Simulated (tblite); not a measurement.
# GFN2-xTB (ddPCM ε = 80.2, accuracy 3, electric field (-0.0013, 0.0042, -0.0188) a.u.) run of CH7BGeO2 (SMILES [CH3][GeH2][B](O)O)

Aim: the vertical singlet–triplet gap of CH7BGeO2 at GFN2-xTB (ddPCM ε = 80.2, accuracy 3, electric field (-0.0013, 0.0042, -0.0188) a.u.), from 2 runs. Input form: a Python script.

The calculation is run with tblite 0.8.0.

3 further runs of the same task are left out: 1 that didn't finish, 2 set aside as unsound or not needed.

### 1 The molecule

CH7BGeO2 has 12 atoms, charge 0, and is taken as a singlet. SMILES: `[CH3][GeH2][B](O)O`. The shape is that of a PBE0-D4/def2-TZVP optimisation. This is one conformer, not always the lowest.

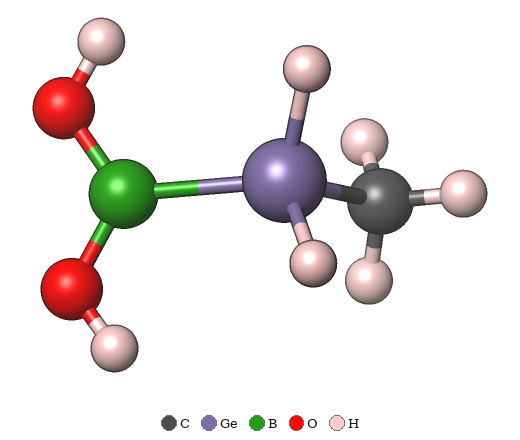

The structure, seen from a chosen angle (carbon dark grey, germanium purple, boron green, oxygen red, hydrogen pink).

### 2 A single-point energy at GFN2-xTB (ddPCM ε = 80.2, accuracy 3, electric field (-0.0013, 0.0042, -0.0188) a.u.)

job.py reads:

```python
"""GFN2-xTB single point"""
import json
import numpy as np
from tblite.interface import Calculator
from tblite.library import ffi

symbols = ["C", "Ge", "B", "O", "O", "H", "H", "H", "H", "H", "H", "H"]
numbers = np.array([6, 32, 5, 8, 8, 1, 1, 1, 1, 1, 1, 1])
positions = np.array([  # bohr
    [-2.313781, 2.642404, -0.254546],
    [0.679923, 0.957902, 1.150654],
    [1.317139, -2.570405, -0.517029],
    [0.377567, -4.749260, 0.468652],
    [2.656955, -2.853109, -2.691537],
    [-2.599507, 4.469958, 0.652522],
    [-3.993558, 1.486081, 0.045542],
    [-2.083612, 2.940981, -2.281277],
    [0.299711, 0.674443, 4.034565],
    [2.980476, 2.717237, 0.764016],
    [-0.520053, -4.514745, 2.022952],
    [3.344248, -1.305612, -3.330642],
])

tb = Calculator("GFN2-xTB", numbers, positions, charge=0, uhf=0)
tb.set("accuracy", 3)
tb.set("max-iter", 500)
tb.add("spin-polarization", 1.0)
tb.add("electric-field", ffi.new("double[3]", [-0.0013, 0.0042, -0.0188]))  # atomic units
tb.add("ddX-solvation", 80.2, "pcm")
sp = tb.singlepoint()

print(f"Energy: {sp.get('energy') * 2625.4996:.8f} kJ/mol")
eps = np.atleast_2d(sp.get("orbital-energies")) * 27.211386
occ = np.atleast_2d(sp.get("orbital-occupations"))
filled = occ.sum(axis=0) if eps.shape[0] == 1 else occ[0]
homo = np.nonzero(filled > 0.5)[0].max()
print("  MO   occupation   energy/eV")
for i in range(max(0, homo - 4), min(eps.shape[1], homo + 5)):
    print(f"{i + 1:4d} {filled[i]:10.4f} {eps[0, i]:12.4f}")
mu = sp.get("dipole") * 2.541746
print(f"Dipole moment: {np.linalg.norm(mu):.4f} D, components " + " ".join(f"{c:.4f}" for c in mu))
q = sp.get("charges")
print("Charges:", " ".join(f"{s}{i + 1}={c:+.4f}" for i, (s, c) in enumerate(zip(symbols, q))))
out = {k: np.asarray(sp.get(k)).tolist() for k in ("energy", "gradient", "charges", "dipole", "orbital-energies", "orbital-occupations")}
out.update(symbols=symbols, positions=(positions * 0.529177210903).tolist())
json.dump(out, open("results.json", "w"))
```

The run is started by

```sh
$ python job.py
```

The program printed:

```text
------------------------------------------------------------
  cycle        total energy    energy error   density error
------------------------------------------------------------
      1     -16.84890741957  -1.6978693E+01   1.7098196E-01
      2     -17.00776551118  -1.5885809E-01   1.5532551E-01
      3     -17.06931387269  -6.1548362E-02   7.9873637E-02
      4     -17.03589119509   3.3422678E-02   7.3980754E-02
      5     -17.07585314527  -3.9961950E-02   3.0467311E-02
      6     -17.08081125930  -4.9581140E-03   4.8227516E-03
      7     -17.08083812049  -2.6861186E-05   4.1416775E-03
      8     -17.08089844805  -6.0327560E-05   1.7591193E-03
      9     -17.08090747997  -9.0319232E-06   8.3362180E-04
     10     -17.08090991199  -2.4320165E-06   3.7217202E-04
     11     -17.08091097811  -1.0661181E-06   2.5027317E-05
------------------------------------------------------------

 total:                                   0.592 sec
Energy: -44845.92494065 kJ/mol
  MO   occupation   energy/eV
  11     1.0000     -12.4840
  12     1.0000     -12.3724
  13     1.0000     -11.9314
  14     1.0000     -11.4102
  15     1.0000     -10.4246
  16     0.0000      -5.3609
  17     0.0000      -2.8788
  18     0.0000      -2.5487
  19     0.0000      -1.7766
Dipole moment: 3.7229 D, components -1.0022 2.3511 -2.7069
Charges: C1=-0.1502 Ge2=+0.0508 B3=+0.4029 O4=-0.5006 O5=-0.4629 H6=+0.0457 H7=+0.0457 H8=+0.1171 H9=-0.1645 H10=-0.0530 H11=+0.2936 H12=+0.3755
```

Wall time 0.75 s (1 thread of Arm Neoverse V1, shared host).

### 3 The triplet

xtb_job.py reads:

```python
import json
import numpy as np
from tblite.interface import Calculator
from tblite.library import ffi

symbols = ["C", "Ge", "B", "O", "O", "H", "H", "H", "H", "H", "H", "H"]
numbers = np.array([6, 32, 5, 8, 8, 1, 1, 1, 1, 1, 1, 1])
positions = np.array([  # bohr
    [-2.313781, 2.642404, -0.254546],
    [0.679923, 0.957902, 1.150654],
    [1.317139, -2.570405, -0.517029],
    [0.377567, -4.749260, 0.468652],
    [2.656955, -2.853109, -2.691537],
    [-2.599507, 4.469958, 0.652522],
    [-3.993558, 1.486081, 0.045542],
    [-2.083612, 2.940981, -2.281277],
    [0.299711, 0.674443, 4.034565],
    [2.980476, 2.717237, 0.764016],
    [-0.520053, -4.514745, 2.022952],
    [3.344248, -1.305612, -3.330642],
])

tb = Calculator("GFN2-xTB", numbers, positions, charge=0, uhf=2)
tb.set("max-iter", 500)
tb.set("accuracy", 3)
tb.add("spin-polarization", 1.0)
tb.add("electric-field", ffi.new("double[3]", [-0.0013, 0.0042, -0.0188]))  # atomic units
tb.add("ddX-solvation", 80.2, "pcm")
res = tb.singlepoint()

print(f"E(total): {res.get('energy'):.8f} Eh")
eps = np.atleast_2d(res.get("orbital-energies")) * 27.211386
occ = np.atleast_2d(res.get("orbital-occupations"))
filled = occ.sum(axis=0) if eps.shape[0] == 1 else occ[0]
homo = np.nonzero(filled > 0.5)[0].max()
print(f"HOMO {eps[0, homo]:.4f} eV")
if homo + 1 < eps.shape[1]:
    print(f"LUMO {eps[0, homo + 1]:.4f} eV, gap {eps[0, homo + 1] - eps[0, homo]:.4f} eV")
mu = res.get("dipole") * 2.541746
print(f"dipole: {np.linalg.norm(mu):.4f} D, components " + " ".join(f"{c:.4f}" for c in mu))
q = res.get("charges")
print("Charges:", " ".join(f"{s}{i + 1}={c:+.4f}" for i, (s, c) in enumerate(zip(symbols, q))))
out = {k: np.asarray(res.get(k)).tolist() for k in ("energy", "gradient", "charges", "dipole", "orbital-energies", "orbital-occupations")}
out.update(symbols=symbols, positions=(positions * 0.529177210903).tolist())
json.dump(out, open("results.json", "w"))
```

The run is started by

```sh
$ python xtb_job.py
```

The program printed:

```text
------------------------------------------------------------
  cycle        total energy    energy error   density error
------------------------------------------------------------
      1     -16.73143075267  -1.6861216E+01   2.6329246E-01
      2     -16.85099288169  -1.1956213E-01   1.6909398E-01
      3     -16.74145652828   1.0953635E-01   1.3896518E-01
      4     -16.87634214876  -1.3488562E-01   6.1003084E-02
      5     -16.88902598857  -1.2683840E-02   4.9334681E-02
      6     -16.89808653423  -9.0605457E-03   2.6198404E-02
      7     -16.90044866892  -2.3621347E-03   5.6785269E-03
      8     -16.90048830064  -3.9631722E-05   2.6370324E-03
      9     -16.90048451079   3.7898519E-06   1.4100033E-03
     10     -16.90048787000  -3.3592122E-06   6.4476771E-04
     11     -16.90049169924  -3.8292398E-06   2.6964576E-04
     12     -16.90049180328  -1.0404192E-07   1.5150835E-04
     13     -16.90049191218  -1.0889785E-07   2.0982815E-05
------------------------------------------------------------

 total:                                   0.702 sec
E(total): -16.90049191 Eh
HOMO -5.2137 eV
LUMO -3.1479 eV, gap 2.0658 eV
dipole: 5.3672 D, components -1.6240 4.6880 -2.0474
Charges: C1=-0.1543 Ge2=+0.1154 B3=+0.3354 O4=-0.5259 O5=-0.4849 H6=+0.0598 H7=+0.0602 H8=+0.1287 H9=-0.1549 H10=-0.0278 H11=+0.2803 H12=+0.3680
```

It took 0.87 s on 1 thread of Arm Neoverse V1, shared host.

### 4 Summary of results

At GFN2-xTB (ddPCM ε = 80.2, accuracy 3, electric field (-0.0013, 0.0042, -0.0188) a.u.):

| quantity | value |
| --- | --- |
| singlet: total energy | -17.08091 Eh |
| singlet: dipole moment | 3.72 D |
| singlet: HOMO–LUMO gap | 5.06 eV |
| singlet: largest force on an atom | 1.834 eV/Å |
| triplet: total energy | -16.90049 Eh |
| triplet: dipole moment | 5.37 D |
| triplet: largest force on an atom | 2.967 eV/Å |
| vertical energy of the triplet above the singlet | 4.909 eV |

**Reading.** At this shape the triplet lies 4.91 eV (113 kcal/mol) above the singlet. The largest force (singlet) is 1.83 eV/Å: the shape isn't a stationary point for this species at this level. Mulliken charges (singlet) run from -0.50 on O4 to +0.40 on B3. The accuracy setting (singlet) is loose, so the last digits carry no meaning. Mulliken charges (triplet) run from -0.53 on O4 to +0.37 on H12. The accuracy setting (triplet) is loose, so the last digits carry no meaning.
